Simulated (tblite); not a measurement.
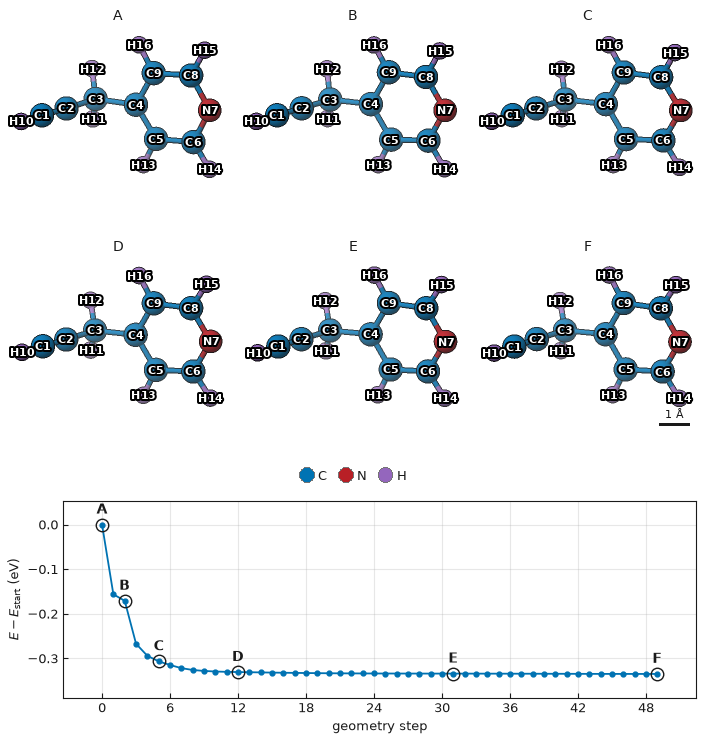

Frames of a relaxation of C8H7N, marked on the history of the run. A ball-and-stick model, seen at a tilt.

All numbers below come from tblite 0.8.0, GFN2-xTB geometry optimisation, gas phase. 

> Describe the path.

The atom that moves furthest after the best rigid fit is H15 (0.13 Å). By element the largest moves are H 0.13 Å, C 0.08 Å, N 0.04 Å. Near-neighbour distances that change, for instance: C6–N7 1.358 → 1.322 Å, C2–C3 1.482 → 1.452 Å, C4–C5 1.362 → 1.390 Å, C3–H11 1.118 → 1.093 Å. Among the angles between lasting bonds that change: N7–C8–H15 122.3° → 115.6°, N7–C8–C9 117.0° → 123.5°, C6–N7–C8 123.0° → 117.8°. After 49 geometry steps the energy has fallen by 0.335 eV. From step 0 to 2: C8 moves most (0.06 Å), energy −0.171 eV. From step 2 to 5: H15 moves most (0.06 Å), energy −0.136 eV. From step 5 to 12: H15 moves most (0.06 Å), energy −0.024 eV. From step 12 to 31: H12 moves most (0.05 Å), energy −0.003 eV. From step 31 to 49: H10 moves most (0.06 Å), energy −0.001 eV.

```csv
step,"E − E(0), eV"
0,0.0000
1,-0.1562
2,-0.1708
3,-0.2670
4,-0.2941
5,-0.3065
6,-0.3147
7,-0.3217
8,-0.3258
9,-0.3280
10,-0.3293
12,-0.3305
14,-0.3313
16,-0.3320
18,-0.3327
20,-0.3332
22,-0.3335
24,-0.3337
26,-0.3338
28,-0.3339
31,-0.3340
33,-0.3340
35,-0.3341
37,-0.3342
39,-0.3343
41,-0.3344
43,-0.3346
45,-0.3346
47,-0.3347
49,-0.3347
```
